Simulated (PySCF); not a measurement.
**MP2/3-21G run of C3H4F2 (SMILES C/C(F)=C/F)**

What is the vertical ionisation energy of C3H4F2 at MP2/3-21G? The job is set up through a Python script.

Program for the calculation: PySCF 2.14.0.

## 1. The system as given

C3H4F2: 9 atoms, total charge 0, spin state singlet. As SMILES, `C/C(F)=C/F`. The shape is that of a PBE0-D4/def2-TZVP optimisation.

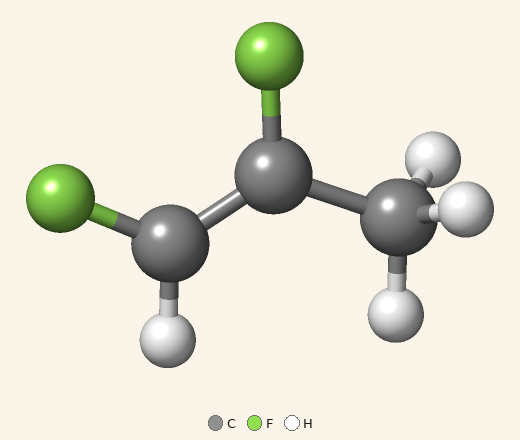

The structure, seen from a chosen angle (carbon grey, fluorine green, hydrogen white).

## 2. A single-point energy at MP2/3-21G

Contents of mol.xyz:

```xyz
9

C      0.766000    -0.538500     0.678800
C      0.118800     0.302000    -0.350000
F      0.973700     0.962100    -1.142100
C     -1.184900     0.440400    -0.533100
F     -1.690600     1.221500    -1.488200
H      1.405700    -1.291600     0.210700
H      1.392600     0.072900     1.333800
H      0.016700    -1.045800     1.286400
H     -1.924000    -0.065400     0.072700
```

Contents of input.py:

```python
from pyscf import gto, mp

mol = gto.M(
    atom='mol.xyz',
    verbose=3,
    charge=0,
    max_memory=1860,
    basis='3-21g',
)

mf = mol.RHF()
mf.conv_tol = 1e-10
mf.kernel()
if not mf.converged:
    mf = mf.newton().run(mf.mo_coeff, mf.mo_occ)

pt = mp.MP2(mf, frozen=5).run()
e_final = pt.e_tot
print('E = %.10f Eh' % e_final)
```

Command:

```console
$ OMP_NUM_THREADS=1 python input.py
```

What it wrote:

```text
converged SCF energy = -313.054870902411
E(RMP2) = -313.553165522078  E_corr = -0.498294619667086
E(SCS-RMP2) = -313.547960270511  E_corr = -0.493089368099855
E = -313.5531655221 Eh
```

Wall time 0.97 s (1 thread of Arm Neoverse V1, shared host); peak memory 0.13 GiB.

## 3. The doublet cation

Contents of calc.py:

```python
from pyscf import gto, scf, mp

mol = gto.Mole()
mol.atom = '''
C        0.766000      -0.538500       0.678800
C        0.118800       0.302000      -0.350000
F        0.973700       0.962100      -1.142100
C       -1.184900       0.440400      -0.533100
F       -1.690600       1.221500      -1.488200
H        1.405700      -1.291600       0.210700
H        1.392600       0.072900       1.333800
H        0.016700      -1.045800       1.286400
H       -1.924000      -0.065400       0.072700
'''
mol.verbose = 3
mol.spin = 1
mol.basis = '3-21g'
mol.charge = 1
mol.max_memory = 1860
mol.build()

mf = scf.UHF(mol)
mf.conv_tol = 1e-10
mf.kernel()
if not mf.converged:
    mf = mf.newton().run(mf.mo_coeff, mf.mo_occ)

pt = mp.MP2(mf, frozen=5).run()
etot = pt.e_tot
print('E(%s) = %.9f' % ('MP2', etot))
```

Command:

```console
$ OMP_NUM_THREADS=1 python calc.py
```

What it wrote:

```text
converged SCF energy = -312.726788197145  <S^2> = 0.75462858  2S+1 = 2.0046232
E(UMP2) = -313.215076920825  E_corr = -0.488288723679493
E(SCS-UMP2) = -313.205807692426  E_corr = -0.479019495280862
E(MP2) = -313.215076921
```

It took 1.2 s on 1 thread of Arm Neoverse V1, shared host; peak memory 0.13 GiB.

## 4. Results

At MP2/3-21G, 5 core orbitals frozen:

| quantity | value |
| --- | --- |
| singlet C3H4F2: total energy | -313.55317 Eh |
| singlet C3H4F2: dipole moment (Hartree–Fock density) | 3.40 D |
| singlet C3H4F2: HOMO energy (Hartree–Fock orbitals) | -9.93 eV |
| singlet C3H4F2: LUMO energy (Hartree–Fock orbitals) | 5.02 eV |
| singlet C3H4F2: HOMO–LUMO gap (Hartree–Fock orbitals) | 14.95 eV |
| singlet C3H4F2: correlation energy (5 core orbitals frozen) | -498.3 mEh |
| doublet cation: total energy | -313.21508 Eh |
| doublet cation: HOMO energy (Hartree–Fock orbitals) (highest over α and β) | -19.02 eV |
| doublet cation: LUMO energy (Hartree–Fock orbitals) (lowest over α and β) | -7.94 eV |
| doublet cation: correlation energy (5 core orbitals frozen) | -488.3 mEh |
| doublet cation: ⟨S²⟩ of the reference determinant | 0.755 |
| vertical ionisation energy (to the doublet cation) | 9.200 eV |

**Reading.** Removing an electron at fixed nuclei costs 9.20 eV (212 kcal/mol). Mulliken charges (singlet C3H4F2) of the mean-field density run from -0.66 on C1 to +0.32 on C2.
